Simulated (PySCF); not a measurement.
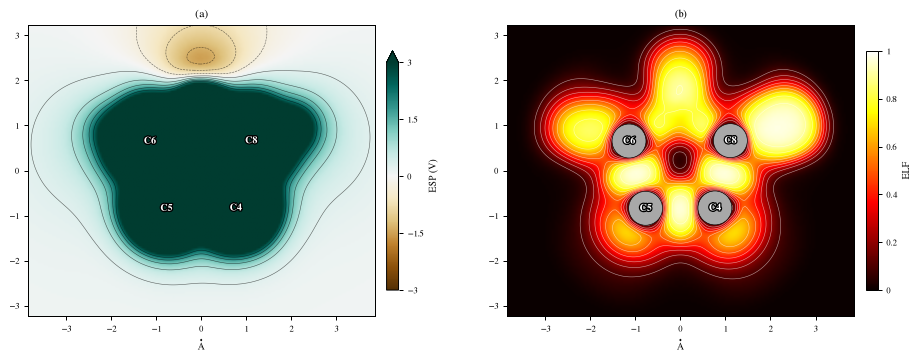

Figure. H₂O···C₄H₈O (SMILES O.C1CCOC1). (a) electrostatic potential; (b) ELF on the plane of atoms C4, C5 and C6. Grey discs cover the atomic cores in the ELF map.

Geometry: GFN2-xTB.

Level of theory: PBE0-D3(BJ)/def2-SVPD, SCF density, gas phase (PySCF 2.14.0).

Input

```
{"job": {"kind": "inter", "xc": "PBE0", "basis": "def2-SVPD", "disp": "d3bj", "pairs": false}, "charge": 0, "multiplicity": 1, "parts": [{"atoms": "0-2", "charge": 0, "multiplicity": 1}, {"atoms": "3-15", "charge": 0, "multiplicity": 1}]}
O      1.232737     0.690475     0.451992
H      0.320204     0.636413     0.163937
H      1.495953    -0.212916     0.684947
C      3.933716    -0.890899     2.115195
C      4.275867    -1.271929     0.663348
C      3.138613    -2.228038     0.265203
O      2.076173    -1.963317     1.160798
C      2.687280    -1.735913     2.415861
H      3.692099     0.168476     2.183853
H      4.741259    -1.113694     2.808971
H      4.273572    -0.391570     0.024283
H      5.244992    -1.759120     0.580915
H      3.457015    -3.274027     0.374019
H      2.769103    -2.071410    -0.747996
H      2.969527    -2.697574     2.867393
H      1.962596    -1.235528     3.057576
```

Command:

```sh
OMP_NUM_THREADS=1 python cluster_run.py task.json out
```

**Interpret the plot.**

- Atoms in the plane: C.
- C–C (1.54 Å): the ELF peaks at about 0.95 between the atoms, as expected for a shared electron pair.
- The ELF also peaks beside O7, away from the bonds: lone-pair regions.
- Outside the dense part of the complex the potential is most negative (−1.5 V) near O7, which lies off the plane.

Time and hardware: the PySCF run behind this (16 atoms in its input) took 33 s on one thread of Intel Xeon 6975P-C, with a peak memory of 0.62 GiB. The host was shared with other jobs, which can slow a run.
